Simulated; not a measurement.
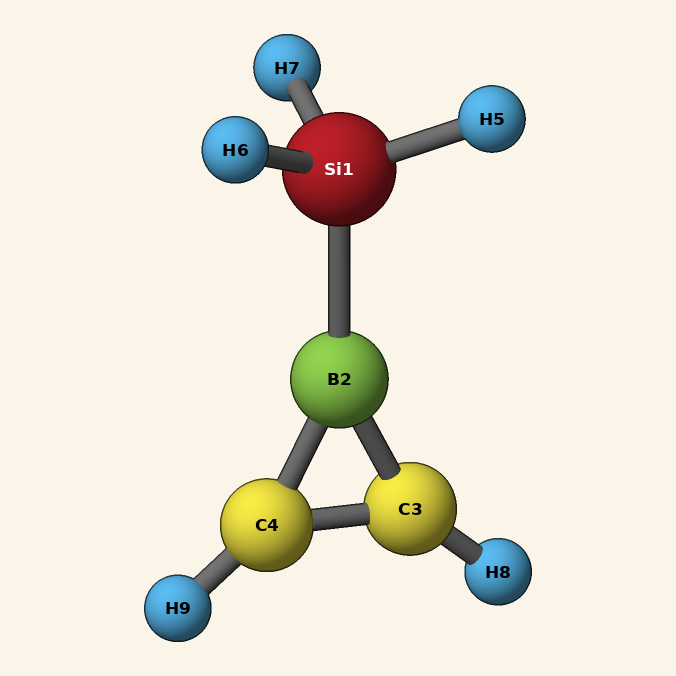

The questions are on Mulliken charges. The computed structure is the end point of a PBE0-D4/def2-TZVP optimisation. No frequency run is at hand to confirm it as a minimum. Method: RKS PBE0-D4/def2-TZVP.

Give the Mulliken charges atom by atom.

```csv
atom,value (e)
Si1,0.02
B2,−0.13
C3,−0.06
C4,−0.06
H5,−0.02
H6,−0.02
H7,−0.02
H8,0.15
H9,0.15
```

Mulliken values depend strongly on the basis set and can even reverse the polarity of a bond.

Run time: the PBE0-D4/def2-TZVP run behind this (9 atoms in its input) took 20 s on 2 threads of Intel Xeon Platinum 8259CL. The host was shared, so the time is rough. The program was a development build.
